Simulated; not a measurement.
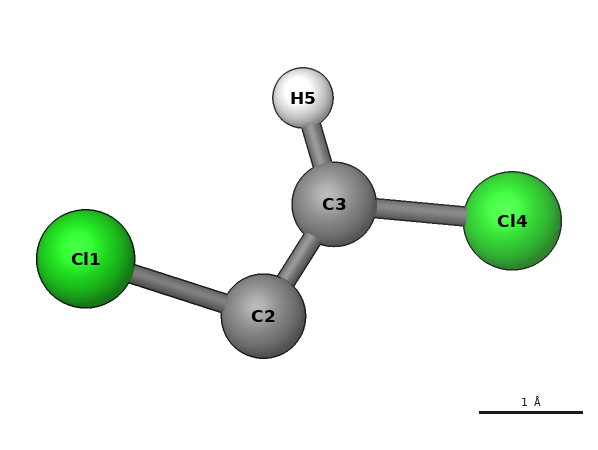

The view is orthographic, and the bar gives the scale. Charge −1, singlet. The geometry was computed by an optimisation with PBE0-D4/def2-TZVPD. No frequency run is at hand to confirm it as a minimum.

Give an XYZ file in the frame of the picture: x to the right, y up, z towards the viewer, origin at the mean of the atomic positions.

```xyz
5
C2HCl2
Cl  -2.09  -0.38   0.54
C   -0.35  -0.94   0.24
C    0.34   0.15  -0.10
Cl   2.07  -0.01  -0.47
H    0.03   1.19  -0.20
```

Cost: the PBE0-D4/def2-TZVPD run behind this (5 atoms in its input) took 25 s (wall time) on 2 threads of Arm Neoverse V2. The host was shared with other jobs. The program was a development build.
